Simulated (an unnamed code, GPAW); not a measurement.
# How Pb2SO (model structure) absorbs and reflects light

Aim: the dielectric function of Pb2SO (model structure), and the optical constants that follow from it. The cell was made here by substitution or stacking, whether or not such a phase is known. It was built so: 1 of the 2 S atoms of the cell replaced by O in the Cmcm structure of PbS. The cell is first relaxed with the unnamed code.

Main program and level: GPAW 26.7.0; DFT, LDA, plane-wave PAW (GPAW data sets), scalar-relativistic, RPA, optical limit.

### 1. The starting structure

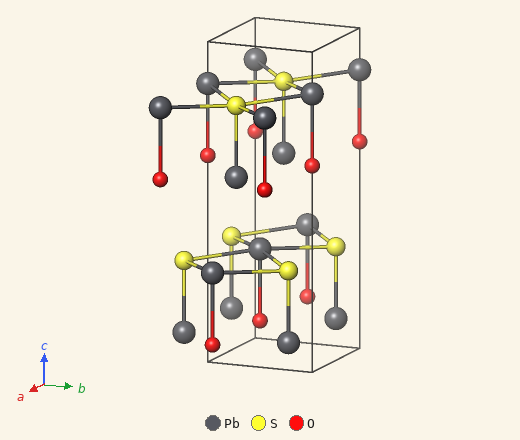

The starting structure, seen slightly off an axis (lead dark grey, sulfur yellow, oxygen red). 2×1×1 cells are drawn. This picture shows the conventional cell, with its axes. Some periodic images of atoms are drawn too.

### 2. Relaxation

Spectra hang on bond lengths, so the cell is first brought to its minimum.

This step: DFT, LDA, plane-wave PAW, default files, scalar-relativistic, relaxation (unnamed code).

File input.yaml:

```yaml
crystal:
  lattice:
    - [1.93452174, -5.57238348, 0.0]
    - [1.93452174, 5.57238348, 0.0]
    - [0.0, 0.0, 3.98010946]
  atoms:
    - { symbol: Pb, position: [0.13056335, 0.86943665, 0.25] }
    - { symbol: Pb, position: [0.86943665, 0.13056335, 0.75] }
    - { symbol: S, position: [0.64520291, 0.35479709, 0.75] }
    - { symbol: O, position: [0.35479709, 0.64520291, 0.25] }
kpoints:
  mp_grid: { grid: [6, 6, 6] }
scf:
  occupations: { method: fermi_dirac, width: 0.05 }
hamiltonian:
  xc: lda
output:
  forces: true
  stress: true
  write_density: true
  write_potential: true
  elf: true
  volumetric_format: npy
relax:
  f_tol: 0.02
  max_steps: 50
  cell: {}
```

On the command line:

```bash
> dft run input.yaml --threads 1 --pin off --max-ram 4096MiB --backend cpu --events-out ev --progress --plain --runs-dir out
```

Numbers of over 12 decimals in the logs are rounded to 6 here.

The log of the run:

```text
Engine: dft, aarch64-unknown-linux-gnu
Pseudopotentials: kind: paw
Pseudopotential: Pb, paw, valence charge 14, recommended cutoff 420 eV (normal), Pb.paw
Pseudopotential: S, paw, valence charge 6, recommended cutoff 420 eV (normal), S.paw
Pseudopotential: O, paw, valence charge 6, recommended cutoff 420 eV (normal), O.paw
Functional definition: SPW92
  exchange = slater_x
  correlation = pw_c
Crystal: 4 atoms, lattice volume = 85.810 Å³
Basis set: ecut = 420 eV, 1685 PW (Γ)
Bands: 24, of which v1, the nominal top of the filled ones, is band 20 counted from 1 (19 counted from 0)
Symmetry: 4 space group operations
Space group: Amm2 (ITA 38), of the structure as read, at distance tolerance 4.4e-5 Å
k-points: 52 of 216 (time reversal used)
Non-local potential: Pb, projectors of the file, l = 0: 2, l = 1: 2, l = 2: 2, l = 3: 2
Non-local potential: S, projectors of the file, l = 0: 2, l = 1: 2, l = 2: 2
Non-local potential: O, projectors of the file, l = 0: 2, l = 1: 2, l = 2: 1
PAW form: soft (Blöchl's): semilocal exchange-correlation on the pseudo side does not see the compensation charge
PAW frozen core: Pb, regenerated for the run's functional, and the local potential with it (the file was generated under x = pbe(κ = 0.804, μ = 0.219515), c = pbe(β = 0.066725))
PAW frozen core: S, regenerated for the run's functional, and the local potential with it (the file was generated under x = pbe(κ = 0.804, μ = 0.219515), c = pbe(β = 0.066725))
PAW frozen core: O, regenerated for the run's functional, and the local potential with it (the file was generated under x = pbe(κ = 0.804, μ = 0.219515), c = pbe(β = 0.066725))
PAW one-centre angular grid: Pb, 590 points (default); XC on 64 Gauss nodes
PAW one-centre angular grid: S, 110 points (default); XC on 64 Gauss nodes
PAW one-centre angular grid: O, 110 points (default); XC on 64 Gauss nodes
Initial density: superposition of atomic densities (neutral atoms: chi_scale 0, normalization atom), corrected by the library's trained network
Initial wavefunctions: pseudopotential atomic-orbital guess
Functional: x = slater, c = lda
SCF iter   1: F=—  HF=-24629.059802 eV  |F-HF|=—  |Δ(HF+E_count)|=         —  Δρ=1.29e-2  dr2=1.58e-1  ethr=1.77e-3  ⟨swp⟩=7.2  Hψ=6362  notcnv=0
preconditioner: auto → Resta (q_TF=auto, 2.402 Å⁻¹)  ε∞=4.1  [insulator: Δε(μ)=0.449 eV  Ē_g=14.306 eV  σ=0.050 eV  W_gap=0.98  n_scr=26 (ndim 8)  ℏωp=25.4 eV  f_vac=0.000  D(μ)=0.01/eV (n_scr^D=0)  ε∞_Penn≈4.1]
SCF iter   2: F=—  HF=-24629.031007 eV  |F-HF|=—  |Δ(HF+E_count)|=   2.88e-2  Δρ=5.02e-3  dr2=2.70e-2  ethr=3.95e-4  ⟨swp⟩=2.0  Hψ=1863  notcnv=0
SCF iter   3: F=—  HF=-24629.025088 eV  |F-HF|=—  |Δ(HF+E_count)|=   5.92e-3  Δρ=8.20e-4  dr2=6.19e-4  ethr=6.75e-5  ⟨swp⟩=2.0  Hψ=1631  notcnv=0
SCF iter   4: F=—  HF=-24629.024934 eV  |F-HF|=—  |Δ(HF+E_count)|=   1.54e-4  Δρ=1.36e-4  dr2=1.56e-5  ethr=1.55e-6  ⟨swp⟩=2.2  Hψ=1841  notcnv=0
SCF iter   5: F=—  HF=-24629.024927 eV  |F-HF|=—  |Δ(HF+E_count)|=   6.95e-6  Δρ=3.53e-5  dr2=1.02e-6  ethr=3.89e-8  ⟨swp⟩=2.1  Hψ=2244  notcnv=0
SCF iter   6: F=-24629.024927 eV  HF=-24629.024927 eV  |F-HF|=4.50e-8  |Δ(HF+E_count)|=   4.05e-8  Δρ=7.04e-6  dr2=7.01e-8  ethr=2.50e-10  ⟨swp⟩=9.9  Hψ=8986  notcnv=0
SCF 1 converged in 6 iterations: F = -24629.024927 eV  dr2 = 7.01e-8
  greatest PAW one-centre occupation: 0.982 electrons in one spin orbital (limit 2), on the Pb atom at site 1 (counted from 0), in its partial waves of l = 2
relax step   1: F+E_penalty+E_count = -24629.02492682 eV  Δ(F+E_penalty+E_count) = +0.000e0 eV  max|allowed force component| = 1.198e0 eV/Å  Δτ_max = 0.0000 Å  P = -1.307 GPa  Ω = 85.810 Å³  (6 SCF iters, dr2 threshold 1.00e-7 eV, accepted)
Crystal: 4 atoms, lattice volume = 83.387 Å³
Basis set: ecut = 420 eV, 1649 PW (Γ)
Initial density: handed on by an earlier stage of this run
Initial wavefunctions: those handed on with the density
iter 1 solved again at ethr=3.37e-4 eV; its pass at ethr=3.10e-3 eV (dr2=1.35e-1 eV) is discarded
SCF iter   1: F=—  HF=-24629.326112 eV  |F-HF|=—  |Δ(HF+E_count)|=         —  Δρ=1.36e-2  dr2=1.34e-1  ethr=3.37e-4  ⟨swp⟩=1.4  Hψ=8365  notcnv=0
preconditioner: auto → Resta (q_TF=auto, 2.414 Å⁻¹)  ε∞=4.2  [insulator: Δε(μ)=0.304 eV  Ē_g=14.446 eV  σ=0.050 eV  W_gap=0.90  n_scr=26 (ndim 8)  ℏωp=25.7 eV  f_vac=0.000  D(μ)=0.03/eV (n_scr^D=0)  ε∞_Penn≈4.2]
SCF iter   2: F=—  HF=-24629.293127 eV  |F-HF|=—  |Δ(HF+E_count)|=   3.30e-2  Δρ=5.88e-3  dr2=3.12e-2  ethr=3.35e-4  ⟨swp⟩=3.2  Hψ=2349  notcnv=0
SCF iter   3: F=—  HF=-24629.284339 eV  |F-HF|=—  |Δ(HF+E_count)|=   8.79e-3  Δρ=9.56e-4  dr2=1.44e-3  ethr=7.79e-5  ⟨swp⟩=2.5  Hψ=2045  notcnv=0
SCF iter   4: F=—  HF=-24629.284025 eV  |F-HF|=—  |Δ(HF+E_count)|=   3.15e-4  Δρ=1.76e-4  dr2=3.31e-5  ethr=3.60e-6  ⟨swp⟩=2.0  Hψ=1695  notcnv=0
SCF iter   5: F=—  HF=-24629.284026 eV  |F-HF|=—  |Δ(HF+E_count)|=   9.84e-7  Δρ=4.63e-5  dr2=1.82e-6  ethr=8.28e-8  ⟨swp⟩=2.1  Hψ=2235  notcnv=0
SCF iter   6: F=-24629.284026 eV  HF=-24629.284026 eV  |F-HF|=2.62e-8  |Δ(HF+E_count)|=   6.39e-8  Δρ=9.99e-6  dr2=8.12e-8  ethr=1.00e-9  ⟨swp⟩=10.0  Hψ=9268  notcnv=0
SCF 2 converged in 6 iterations: F = -24629.284026 eV  dr2 = 8.12e-8
relax step   2: F+E_penalty+E_count = -24629.28402583 eV  Δ(F+E_penalty+E_count) = -2.591e-1 eV  max|allowed force component| = 3.099e-1 eV/Å  Δτ_max = 0.1946 Å  P = +0.483 GPa  Ω = 83.387 Å³  energy of the carried Pulay correction = +3.245e-3 eV  (6 SCF iters, dr2 threshold 4.00e-7 eV, accepted)
Crystal: 4 atoms, lattice volume = 84.243 Å³
iter 1 solved again at ethr=8.26e-5 eV; its pass at ethr=3.10e-3 eV (dr2=3.31e-2 eV) is discarded
SCF iter   1: F=—  HF=-24629.273824 eV  |F-HF|=—  |Δ(HF+E_count)|=         —  Δρ=6.46e-3  dr2=3.30e-2  ethr=8.26e-5  ⟨swp⟩=1.8  Hψ=8459  notcnv=0
preconditioner: auto → Resta (q_TF=auto, 2.410 Å⁻¹)  ε∞=4.1  [insulator: Δε(μ)=0.117 eV  Ē_g=14.527 eV  σ=0.050 eV  W_gap=0.51  n_scr=26 (ndim 8)  ℏωp=25.6 eV  f_vac=0.003  D(μ)=0.26/eV (n_scr^D=0)  ε∞_Penn≈4.1]
SCF iter   2: F=—  HF=-24629.265639 eV  |F-HF|=—  |Δ(HF+E_count)|=   8.18e-3  Δρ=3.36e-3  dr2=9.63e-3  ethr=8.24e-5  ⟨swp⟩=1.7  Hψ=1320  notcnv=0
preconditioner: auto → Kerker (q_TF=auto, 2.410 Å⁻¹)  [metal: Δε(μ)=0.103 eV  Ē_g=14.499 eV  σ=0.050 eV  W_gap=0.46  n_scr=26 (ndim 8)  ℏωp=25.6 eV  f_vac=0.003  D(μ)=0.28/eV (n_scr^D=0)]
SCF iter   3: F=—  HF=-24629.262469 eV  |F-HF|=—  |Δ(HF+E_count)|=   3.17e-3  Δρ=4.31e-4  dr2=4.11e-4  ethr=2.41e-5  ⟨swp⟩=2.3  Hψ=1862  notcnv=0
[...]
relax step   3: F+E_penalty+E_count = -24629.26237220 eV  Δ(F+E_penalty+E_count) = +2.165e-2 eV  max|allowed force component| = 9.032e-1 eV/Å  Δτ_max = 0.1321 Å  P = +1.803 GPa  Ω = 84.243 Å³  energy of the carried Pulay correction = +2.088e-3 eV  (6 SCF iters, dr2 threshold 4.00e-7 eV, rejected (line search))
[...]
relax step   4: F+E_penalty+E_count = -24629.30084385 eV  Δ(F+E_penalty+E_count) = -1.682e-2 eV  max|allowed force component| = 4.529e-2 eV/Å  Δτ_max = 0.0661 Å  P = -0.164 GPa  Ω = 84.522 Å³  energy of the carried Pulay correction = +1.714e-3 eV  (8 SCF iters, accepted)
[...]
relax step   5: F+E_penalty+E_count = -24629.30266216 eV  Δ(F+E_penalty+E_count) = -1.818e-3 eV  max|allowed force component| = 2.803e-2 eV/Å  Δτ_max = 0.0138 Å  P = +0.121 GPa  Ω = 84.024 Å³  energy of the carried Pulay correction = +2.383e-3 eV  (6 SCF iters, dr2 threshold 4.00e-7 eV, accepted)
[...]
relax step   6: F+E_penalty+E_count = -24629.30262149 eV  Δ(F+E_penalty+E_count) = +4.067e-5 eV  max|allowed force component| = 1.998e-2 eV/Å  Δτ_max = 0.0041 Å  P = -0.020 GPa  Ω = 84.183 Å³  energy of the carried Pulay correction = +2.169e-3 eV  (6 SCF iters, dr2 threshold 9.70e-8 eV, accepted)
[...]
relax step   7: F+E_penalty+E_count = -24629.30275001 eV  Δ(F+E_penalty+E_count) = -1.285e-4 eV  max|allowed force component| = 1.288e-3 eV/Å  Δτ_max = 0.0018 Å  P = -0.003 GPa  Ω = 84.119 Å³  energy of the carried Pulay correction = +2.255e-3 eV  (6 SCF iters, accepted)
[...]
relax step   8: F+E_penalty+E_count = -24629.30078500 eV  Δ(F+E_penalty+E_count) = +1.965e-3 eV  max|allowed force component| = 1.338e-3 eV/Å  Δτ_max = 0.0000 Å  P = -0.039 GPa  Ω = 84.119 Å³  stress off target by 5.22e-2 GPa  SCF on the basis re-selected at this cell (its energy is not comparable with the rows above)  (8 SCF iters)
[...]
relax step   9: F+E_penalty+E_count = -24629.30089664 eV  Δ(F+E_penalty+E_count) = -1.116e-4 eV  max|allowed force component| = 3.025e-4 eV/Å  Δτ_max = 0.0018 Å  P = -0.002 GPa  Ω = 84.045 Å³  energy of the carried Pulay correction = +9.808e-5 eV  (6 SCF iters, accepted)
iter 1 solved again at ethr=1.05e-7 eV; its pass at ethr=3.10e-3 eV (dr2=4.20e-5 eV) is discarded
SCF iter   1: F=—  HF=-24629.300800 eV  |F-HF|=—  |Δ(HF+E_count)|=         —  Δρ=5.73e-6  dr2=6.27e-9  ethr=1.05e-7  ⟨swp⟩=3.8  Hψ=9972  notcnv=0
eigensolver tolerance schedule: the retry pair's looser diagonalisation over-reported the residual by 6706.00 of it (diagonalisation noise at 0.29 of the residual, at the tolerance the schedule requests for it); recorded, not acted on — ethr = c·dr2/N_el stays at c = 1.0e-1
preconditioner: auto → Resta (q_TF=auto, 2.411 Å⁻¹)  ε∞=4.2  [insulator: Δε(μ)=0.135 eV  Ē_g=14.425 eV  σ=0.050 eV  W_gap=0.52  n_scr=26 (ndim 8)  ℏωp=25.6 eV  f_vac=0.000  D(μ)=0.20/eV (n_scr^D=0)  ε∞_Penn≈4.2]
SCF iter   2: F=—  HF=-24629.300795 eV  |F-HF|=—  |Δ(HF+E_count)|=   5.07e-6  Δρ=2.59e-6  dr2=8.64e-10  ethr=1.57e-11  ⟨swp⟩=3.6  Hψ=3028  notcnv=0
SCF iter   3: F=—  HF=-24629.300795 eV  |F-HF|=—  |Δ(HF+E_count)|=  3.71e-10  Δρ=1.01e-6  dr2=1.51e-10  ethr=2.16e-12  ⟨swp⟩=1.5  Hψ=1498  notcnv=0
iter 4 did not close the SCF: its close was put off for the readings that it lacked (scf_convergence_deferred on its scf_iter line)
SCF iter   4: F=-24629.300795 eV  HF=-24629.300795 eV  |F-HF|=7.28e-12  |Δ(HF+E_count)|=  8.73e-11  Δρ=1.70e-7  dr2=6.64e-12  ethr=1.00e-12  ⟨swp⟩=1.0  Hψ=1250  notcnv=0
iter 5 did not close the SCF: its close was put off for the readings that it lacked (scf_convergence_deferred on its scf_iter line)
SCF iter   5: F=-24629.300795 eV  HF=-24629.300795 eV  |F-HF|=3.64e-12  |Δ(HF+E_count)|=  3.64e-12  Δρ=2.11e-8  dr2=3.13e-13  ethr=1.00e-12  ⟨swp⟩=1.0  Hψ=1248  notcnv=0
iter 6 did not close the SCF: its close was put off for the readings that it lacked (scf_convergence_deferred on its scf_iter line)
SCF iter   6: F=-24629.300795 eV  HF=-24629.300795 eV  |F-HF|=0.00e0  |Δ(HF+E_count)|=  7.28e-12  Δρ=4.20e-9  dr2=2.03e-14  ethr=1.00e-12  ⟨swp⟩=1.0  Hψ=1248  notcnv=0
iter 7 did not close the SCF: its close was put off for the readings that it lacked (scf_convergence_deferred on its scf_iter line)
SCF iter   7: F=-24629.300795 eV  HF=-24629.300795 eV  |F-HF|=1.09e-11  |Δ(HF+E_count)|=  1.09e-11  Δρ=1.39e-9  dr2=2.29e-15  ethr=1.00e-12  ⟨swp⟩=1.0  Hψ=1248  notcnv=0
SCF iter   8: F=-24629.300795 eV  HF=-24629.300795 eV  |F-HF|=7.28e-12  |Δ(HF+E_count)|=  3.64e-12  Δρ=9.36e-10  dr2=8.87e-16  ethr=1.00e-12  ⟨swp⟩=4.3  Hψ=4917  notcnv=0
SCF 10 converged in 8 iterations: F = -24629.300795 eV  dr2 = 8.87e-16
relax step  10: F+E_penalty+E_count = -24629.30079476 eV  Δ(F+E_penalty+E_count) = +1.019e-4 eV  max|allowed force component| = 3.041e-4 eV/Å  Δτ_max = 0.0000 Å  P = -0.003 GPa  Ω = 84.045 Å³  stress off target by 5.23e-3 GPa  SCF on the basis re-selected at this cell (its energy is not comparable with the rows above)  (8 SCF iters)
basis re-selected at this cell: Δ(F+E_penalty+E_count) = +1.019e-4 eV, ΔP = -0.001 GPa vs the last step (what re-selecting the basis moved, of the pressure what is left beyond the Pulay correction that the steps carried, after the strain that the cell walked since its last selection, with what the two solves' SCF thresholds leave and, on support functions, any second-order correction that the steps lacked; it is no m [...]
SCF converged after 8 iterations
Free energy (F): -24629.300795 eV
Harris-Foulkes:  -24629.300795 eV  (|F-HF|=7.28e-12)
Internal energy: -24629.299075 eV  (E = F + TS)
E sigma→0 (E₀):  -24629.299935 eV
Entropy (-TS):   -0.001719 eV (-0.430 meV/atom)
Fermi energy:    9.682712 eV
--- Per-component energies (eV) ---
  E_band       = -77.511765
  E_kinetic    = 857.808403
  E_local      = -2506.571030  (includes V_loc(G=0)·N_el)
  E_nonlocal   = 788.564745
  E_hartree    = 971.460275
  E_xc         = -608.268337
  E_vxc        = -449.415650  (∫ρ·V_xc dr)
  E_paw        = -20918.231250  (= ΣΔE_a)
  E_vpaw       = -710.821235  (= ΣTr[D̂ρ^β])
  E_aug_tail   = 0.002452  (compensation charges beyond the density's cutoff)
  E_ewald      = -3214.159026
  E_core_change = 0.094692  (= ΣΔE_core)
  E_smearing   = -0.001719  (= −TS)
  E_closure    = 0.000000  (closes the sum)
  Σ components = -24629.300795   (vs F -24629.300795, Δ=0.00e0)
--- Forces (eV/Å), atoms counted from 1 ---
  atom   1  Pb     0.00000000    -0.00011705     0.00000000
  atom   2  Pb     0.00000000    -0.00026963     0.00000000
  atom   3  S      0.00000000     0.00030495     0.00000000
  atom   4  O      0.00000000     0.00008515     0.00000000
  max |Σ_I F_I| component: 3.43e-6 eV/Å
--- Stress (GPa, compression-positive) ---
       -0.001793       0.000000       0.000000
        0.000000      -0.005228       0.000000
        0.000000       0.000000      -0.001725
  P = ⅓ Tr σ = -0.0029 GPa (-0.029 kbar)
--- Band table (eV; the first three rows and the last of 52) ---
  k-point 0: bands = [... 16 lower, 6.1205, 7.0459, 7.2106, 8.0705, 13.4399, 13.8315, 14.1180, 14.3357]
  k-point 1: bands = [... 16 lower, 6.3677, 7.1825, 7.4912, 8.1328, 12.9092, 13.5692, 13.5798, 13.9583]
  k-point 2: bands = [... 16 lower, 6.9552, 7.4948, 7.7652, 8.9415, 11.3619, 12.1210, 12.8900, 13.3982]
  k-point 51: bands = [... 16 lower, 7.5045, 7.5334, 8.1594, 8.2817, 10.7065, 11.0188, 12.4558, 12.4699]
--- Relaxed structure (8 steps of the walk, 7 accepted, 2 SCFs on fresh bases) ---
  F+E_penalty+E_count = -24629.30079476 eV   max|allowed force component| = 3.041e-4 eV/Å   (the final SCF, on the basis selected at the relaxed cell)
  cell:  # Å, volume = 84.0447 Å³
    - [1.930633, -5.488433, 0.0]
    - [1.930633, 5.488433, 0.0]
    - [0.0, 0.0, 3.965812]
  atoms:
    - { symbol: Pb, position: [0.141133, 0.858867, 0.25] }
    - { symbol: Pb, position: [0.880321, 0.119679, 0.750000] }
    - { symbol: S, position: [0.636991, 0.363009, 0.750000] }
    - { symbol: O, position: [0.341555, 0.658445, 0.25] }
```

Run time: 94 s. Hardware: 1 thread of Arm Neoverse V2, shared host; peak memory 0.37 GiB.

Relaxation path:

```tsv
step	energy less that of the first step (eV)	largest force component (eV/Å)	pressure (GPa)	volume (Å³)
1	0.0000	1.1975	-1.31	85.81
2	-0.2591	0.3099	0.48	83.39
3	-0.2374	0.9032	1.80	84.24
4	-0.2759	0.0453	-0.16	84.52
5	-0.2777	0.0280	0.12	84.02
6	-0.2777	0.0200	-0.02	84.18
7	-0.2778	0.0013	0.00	84.12
8*	-0.2759	0.0013	-0.04	84.12
9	-0.2760	0.0003	0.00	84.04
10*	-0.2759	0.0003	0.00	84.04
```

Relaxation steps marked * repeat the geometry before them on a plane-wave basis chosen anew for their cell, so energy and pressure can jump there. Relaxation step 3 was tried and not accepted.

The run keeps the 4 symmetry operations that it works with, so distortions that break them were not tested.

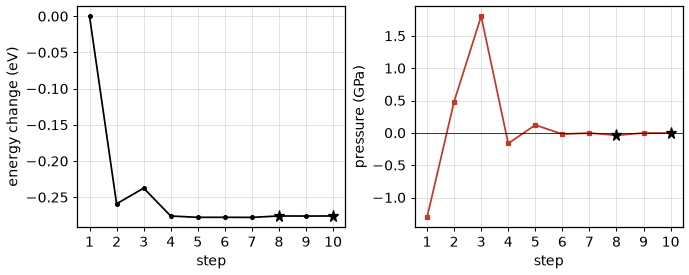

Energy and pressure along the relaxation. Stars mark steps on a basis chosen anew.

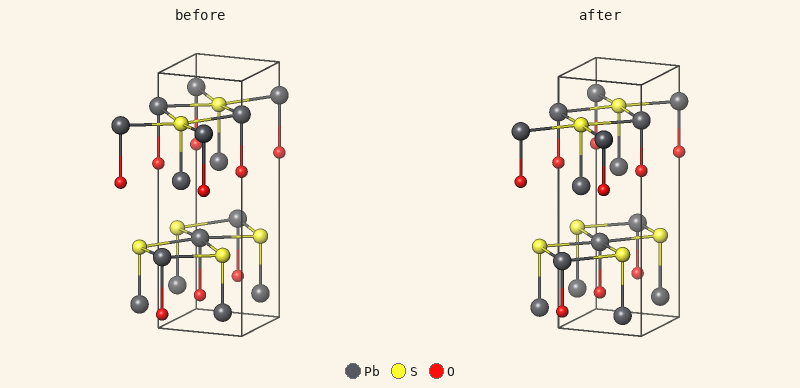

Before and after, at one scale.

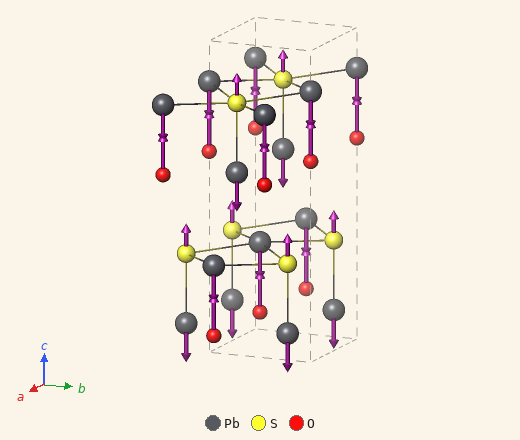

Displacements in the relaxation, exaggerated, measured against the changing cell; the longest in the cell stands for 0.15 Å. 2×1×1 conventional cells are drawn. Some periodic images of atoms are drawn too.

```tsv
conventional cell, symmetrised	before	after	change
a (Å)	3.980	3.966	-0.4 %
b (Å)	3.869	3.861	-0.2 %
c (Å)	11.145	10.977	-1.5 %
volume (Å³/atom)	21.45	21.01	-2.1 %
```

The atoms that moved most (Å, as changes of fractional coordinates times the final cell):

```tsv
atom	dx	dy	dz	length
O4	0.000	0.145	0.000	0.145
Pb2	0.000	-0.119	0.000	0.119
Pb1	0.000	-0.116	0.000	0.116
S3	0.000	0.090	0.000	0.090
```

The relaxed structure:

```
Pb S O
1.0
     1.93063   -5.48843    0.00000
     1.93063    5.48843    0.00000
     0.00000    0.00000    3.96581
Pb S O
2 1 1
Direct
  0.14113 0.85887 0.25000
  0.88032 0.11968 0.75000
  0.63699 0.36301 0.75000
  0.34156 0.65844 0.25000
```

The relaxation ends with a largest force component of 3.0e-4 eV/Å and a pressure of 0.00 GPa.

(Continued in part 2 of 2.)

[Machine, clock and banner lines and Python warnings are left out of the logs.]

[Logs are printed without paths, hosts, clocks, repeated set-up lines and the standing remarks that a program may print on its own settings, such as how far it seeks lower states.]

[Hosts, paths, dates, database ids (printed as entryN), source tags and the programs' standing remarks are cut or masked in the printed files.]
